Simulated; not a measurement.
**BH3 (SMILES [H]B([H])[H]): the electronic atomisation energy, rung by rung**

BH3 has 4 atoms, charge 0, and is taken as a singlet. As SMILES, `[H]B([H])[H]`. The shape is that of a GFN2-xTB optimisation.

Each level gives the electronic atomisation energy (eV). The values are calculated. Electronic energies at fixed atoms, without zero-point motion or spin-orbit coupling.

```csv
level,kind,program,value (eV),less CCSDT/6-31G*,CPU time (all runs)
HF/6-31G* (spherical functions),Hartree–Fock,unnamed code,10.12,-0.99,0.16 s
SVWN5/6-31G* (spherical functions),LDA,unnamed code,13.28,+2.17,0.83 s
revPBE/6-31G* (spherical functions),GGA,unnamed code,11.97,+0.86,1.5 s
r2SCAN/6-31G* (spherical functions),meta-GGA,unnamed code,12.28,+1.17,3.7 s
B3LYP/6-31G* (spherical functions),global hybrid,unnamed code,12.42,+1.31,1.1 s
wB97M-V/6-31G* (spherical functions),range-separated hybrid,unnamed code,12.48,+1.37,9 s
B2PLYP/6-31G* (spherical functions),double hybrid,unnamed code,12.04,+0.93,1.2 s
CCSDT/6-31G* (spherical functions),coupled cluster or CI,unnamed code,11.11,0.00,0.84 s
FCI/3-21G,exact in the basis,unnamed code,10.58,-0.53,0.47 s
```

CCSDT/6-31G* (spherical functions) is the highest level here, not the true value. The values span 10.12 to 13.28 eV. High-level rows in very small sets aren't better than simpler rows in larger ones. CPU times are rough (shared hosts): they show what a rung costs within a factor of a few.

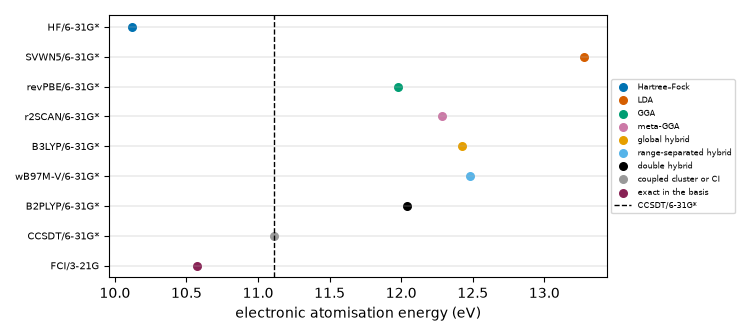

The values of the table, level by level.

Hardware for the timed run behind this: one thread of Arm Neoverse V1. The machine was shared, and the program was a development build.
